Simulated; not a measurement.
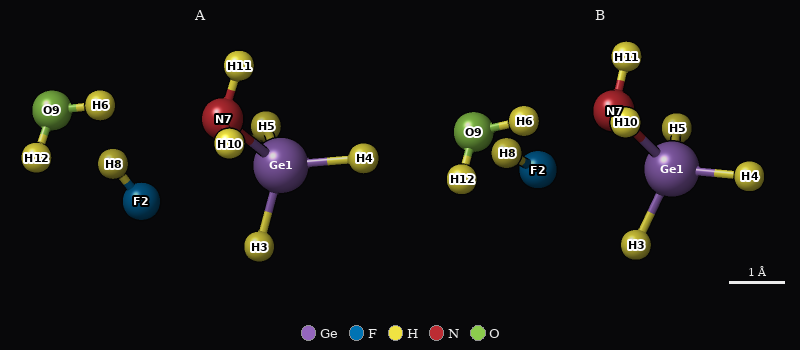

Two geometries of GeNH8OF, drawn at one scale. One is the start of a relaxation, the other its converged end. A ball-and-stick model, seen from a free direction.

The calculation used RKS PBE-D4/def2-SVP. Settings: no spin polarisation; force threshold 0.03 eV/Å; at most 50 steps.

### Which geometry has the lower energy?

Structure B is the relaxed one. The run was meant to prepare an end point of a later path (reaction) calculation, from a guessed geometry; whether the relaxed structure still is that end point isn't judged here. After 16 accepted moves (17 points after the start) the energy has fallen by 0.510 eV. The largest force component goes from 1.6 to 0.0084 eV/Å. The line search rejected the trial step at point 4 of the run, counted from 0. The forces were under the threshold at step 8 (counted from 0), but the run went on from there. H12 moves most after the best rigid fit: 0.61 Å. Largest moves by element: H 0.61 Å, F 0.59 Å, O 0.56 Å, N 0.25 Å, Ge 0.18 Å. Among the contacts that change: F2–H8 0.919 → 0.985 Å, H6–O9 0.977 → 1.021 Å, Ge1–N7 1.901 → 1.907 Å. Bond angles that change, for instance: H4–Ge1–N7 110.6° → 107.9°. Among other motions, groups turn about Ge1–N7 by about 25°. Cost: 27 s on 2 threads of Intel(R) Xeon(R) Platinum 8488C (Sapphire Rapids), on a shared host, peak memory 0.17 GiB.
